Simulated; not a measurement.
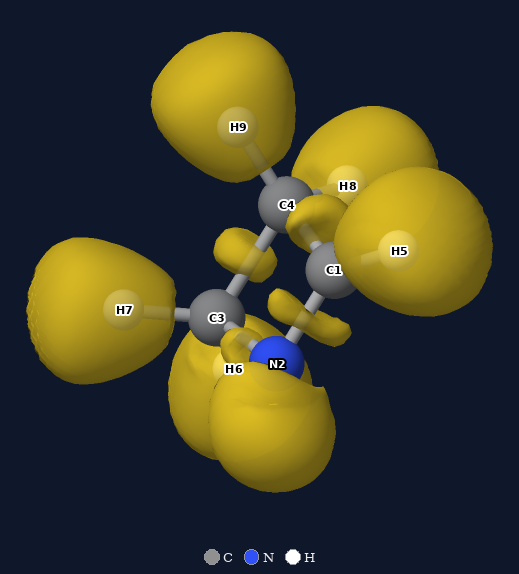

Figure 1: C3H5N. Isosurface of the ELF at 0.85 (yellow), seen at an oblique angle. Core shells and regions of very low density are left out.

Geometry: PBE0-D4/def2-TZVP.

Method: RKS PBE0-D4/def2-TZVPP.

Input

```
crystal:
  periodic: [false, false, false]
  atoms:
    - {symbol: C, position_ang: [-0.740215, 0.500129, -0.709207]}
    - {symbol: N, position_ang: [0.435168, 0.982389, -0.862558]}
    - {symbol: C, position_ang: [0.959308, 0.070522, 0.185099]}
    - {symbol: C, position_ang: [-0.465702, -0.506080, 0.363040]}
    - {symbol: H, position_ang: [-1.635600, 0.800122, -1.253347]}
    - {symbol: H, position_ang: [1.711805, -0.621493, -0.198923]}
    - {symbol: H, position_ang: [1.369265, 0.608132, 1.042715]}
    - {symbol: H, position_ang: [-0.601624, -1.554322, 0.087721]}
    - {symbol: H, position_ang: [-0.943907, -0.325599, 1.328358]}
basis:
  gaussian: {orbitals: def2-TZVPP}
hamiltonian: {xc: pbe0, dispersion: d4}
output: {orbitals: {seedname: orbitals}}
```

Run with:

```sh
dft run in.yaml --threads 2 --pin off --events-out ev --progress --plain --max-ram 4352MiB
```

### What do the ELF domains correspond to?

The ELF exceeds this value in two regions between bonded C–C atoms (shared pairs), two regions between bonded C–N atoms (shared pairs), five regions around hydrogen nuclei and one lobe on N, pointing away from the bonds (lone pairs).

Values along some short contacts:
C–N (1.28 Å): the ELF peaks at about 0.90 between the atoms; a covalent bond. C–C (1.50 Å): the ELF peaks at about 0.95 between the atoms, as expected for localised, covalent bonding.

Cost: the PBE0-D4/def2-TZVPP single point behind this (9 atoms in its input) took 2.1 s (wall time) on 2 threads of Arm Neoverse V2. The host was shared, and the program was a development build.
